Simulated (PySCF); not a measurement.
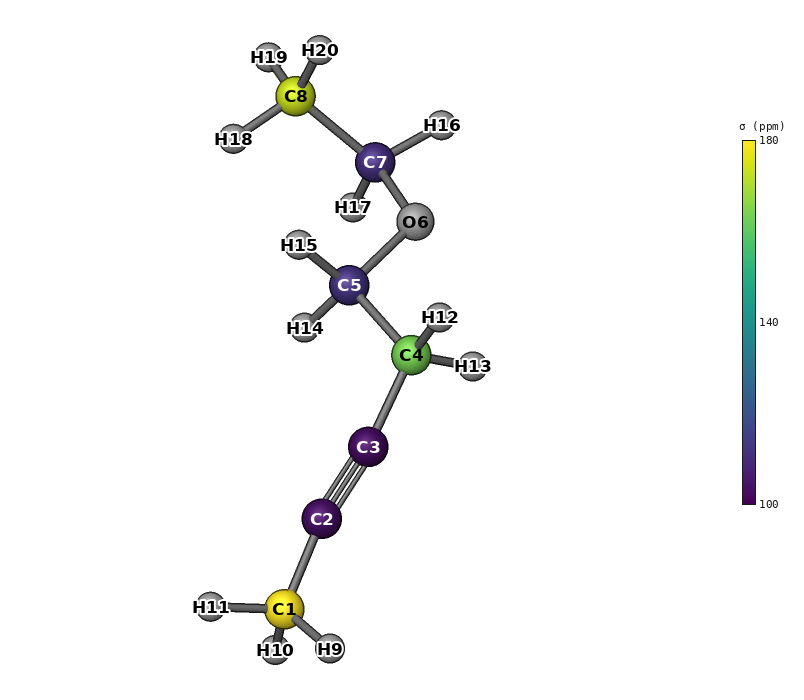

Atoms are coloured by their isotropic NMR shieldings (C only, the others grey). Geometry: a frame of a GFN2-xTB molecular-dynamics simulation, not a minimum. Properties computed with GIAO PBE0/pcSseg-1 NMR shielding, non-relativistic, gas phase (PySCF 2.14.0).

Question: Which C atom is the most shielded (lowest chemical shift)?

Answer: C1 (179.9 ppm).

Question: Which C atom is the least shielded (highest chemical shift)?

Answer: C3 (103.0 ppm).

Question: How wide is the range of C shifts?

Answer: 77.0 ppm.

List the isotropic NMR shieldings of the C atoms.

```
atom  σ (ppm)
  C1    179.9
  C2    103.7
  C3    103.0
  C4    163.5
  C5    112.5
  C7    111.5
  C8    173.5
```

Run time: the PBE0/pcSseg-1 NMR shielding run behind this (20 atoms in its input) took 73 s of wall time on one thread (processor not recorded).
